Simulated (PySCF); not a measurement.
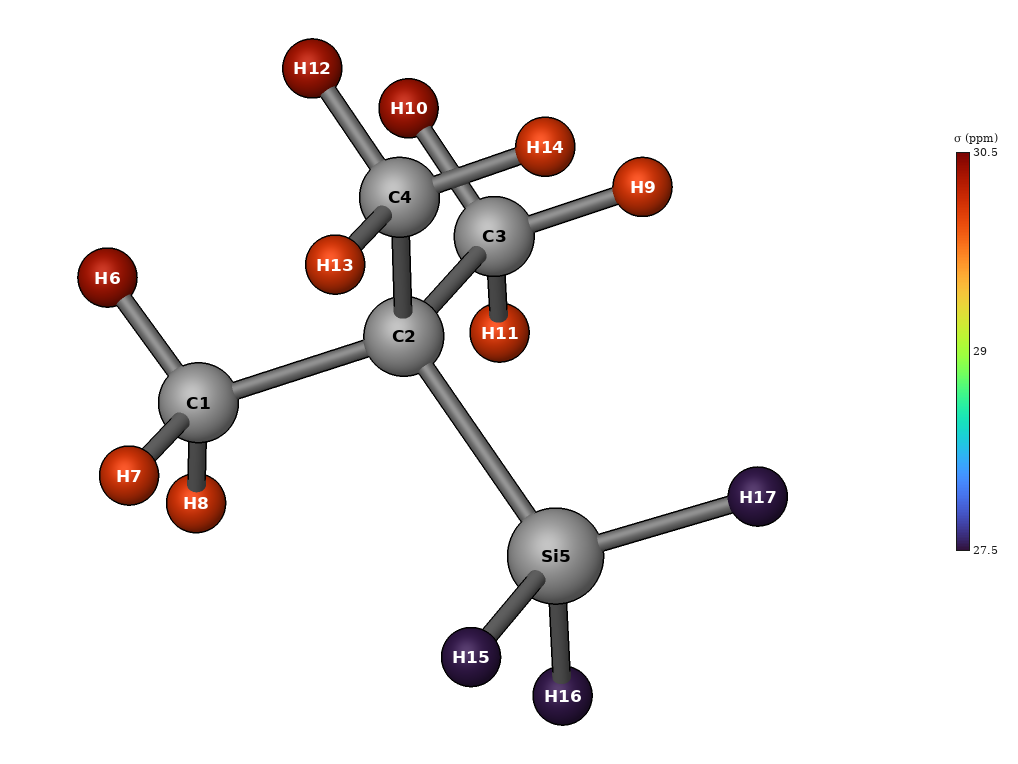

Atoms are coloured by their isotropic NMR shieldings (H only, the others grey). The geometry was computed by an optimisation with PBE0-D3(BJ)/def2-SVP. No frequency run is at hand to confirm it as a minimum. Properties computed with GIAO PBE0/pcSseg-1 NMR shielding, non-relativistic, IEF-PCM tetrahydrofuran (PySCF 2.14.0).

Give the isotropic NMR shieldings of the H atoms atom by atom.

```csv
atom,σ (ppm)
H6,30.33
H7,30.10
H8,30.10
H9,30.10
H10,30.33
H11,30.10
H12,30.33
H13,30.10
H14,30.10
H15,27.53
H16,27.53
H17,27.53
```

Run time: the PBE0/pcSseg-1 NMR shielding run behind this (17 atoms in its input) needed 21 s on one thread (processor not recorded).
